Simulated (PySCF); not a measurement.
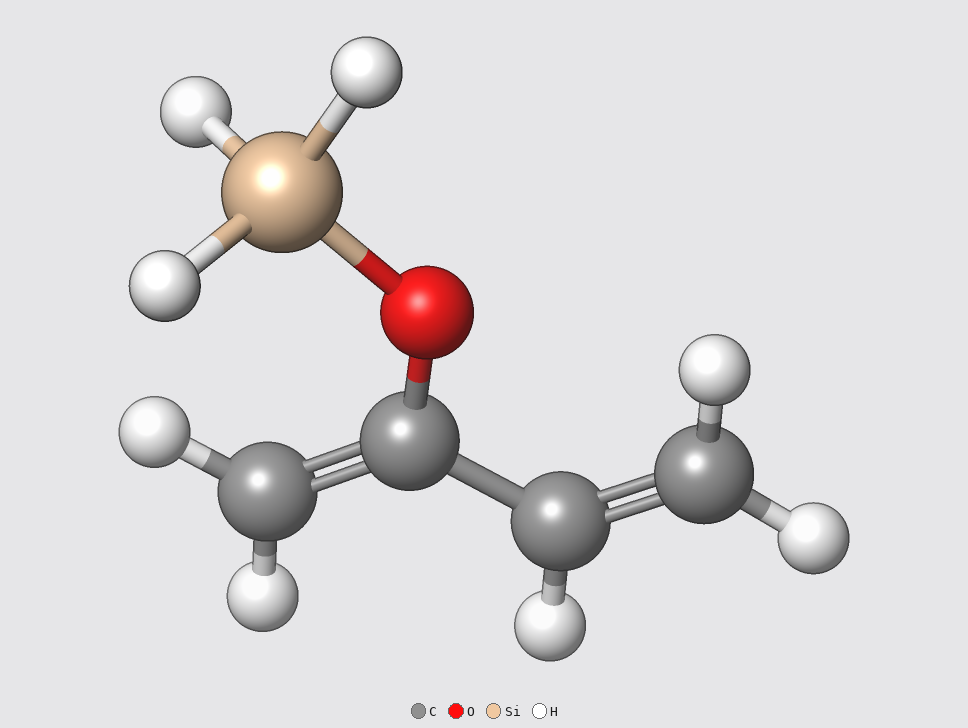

Computed geometry: PBE0-D3(BJ)/def2-SVP optimisation. No frequency run is at hand to confirm it as a minimum. Level of theory: PBE0/pcSseg-1, gas phase (PySCF 2.14.0).

Computed properties:

The species is C4H8OSi (`C=CC(=C)O[SiH3]`).
- dipole moment: 0.52 D
- HOMO energy (Kohn–Sham orbital): −6.61 eV
- LUMO energy (Kohn–Sham orbital): −0.77 eV
- HOMO–LUMO gap: 5.84 eV

Time and hardware: the PBE0/pcSseg-1 NMR shielding run behind this (14 atoms in its input) took 13 s of wall time on one thread of Arm Neoverse V1, with a peak memory of 0.72 GiB. The host was shared with other jobs, which can slow a run.
